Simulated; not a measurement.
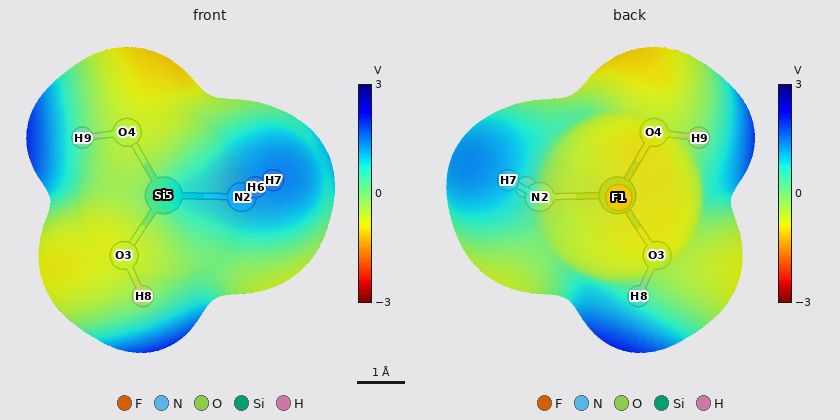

Figure 1: FH₄NO₂Si (SMILES N[Si](O)(O)F). The electrostatic potential painted on the density surface at 0.001 e/bohr³, seen from the front and from behind; the colour scale runs from red (negative) to blue (positive).

Geometry: B3LYP/6-31G*.

All numbers below come from an electronic-structure code, isolated molecule in a Gaussian basis; Kohn-Sham density functional theory, functional PBE0.

```json
{"atom": "F", "x (Å)": "-0.9009", "y (Å)": "0.0344", "z (Å)": "1.5564"}
{"atom": "N", "x (Å)": "1.0022", "y (Å)": "-1.7745", "z (Å)": "1.5084"}
{"atom": "O", "x (Å)": "1.3550", "y (Å)": "0.7419", "z (Å)": "0.3216"}
{"atom": "O", "x (Å)": "-0.2677", "y (Å)": "-0.9486", "z (Å)": "-0.8514"}
{"atom": "Si", "x (Å)": "0.3015", "y (Å)": "-0.4923", "z (Å)": "0.6236"}
{"atom": "H", "x (Å)": "1.6606", "y (Å)": "-2.3948", "z (Å)": "1.0534"}
{"atom": "H", "x (Å)": "0.4229", "y (Å)": "-2.2780", "z (Å)": "2.1688"}
{"atom": "H", "x (Å)": "1.8469", "y (Å)": "1.0562", "z (Å)": "1.0933"}
{"atom": "H", "x (Å)": "-0.3131", "y (Å)": "-0.2376", "z (Å)": "-1.5068"}
```

Question: Which sites attract a positive test charge, and which a negative one?

Answer: A positive charge is drawn to the negative regions and a negative charge to the positive ones. The most negative region (about −1.1 V) lies over O4, the most positive (about +2.0 V) over H8 and H9. O4 is a likely acceptor of a hydrogen bond.

Question: How polar is the molecule by this calculation?

Answer: Its dipole moment is 1.57 D.

Time and hardware: the run behind this (9 atoms in its input) took 11 s of wall time on one thread of Intel Xeon Platinum 8488C (Sapphire Rapids). Launch command: `dft run input.yaml --threads 1 --pin off --max-ram 2610MiB --events-out events.jsonl --progress --plain --runs-dir runs`. The host was shared, and the program was a development build.
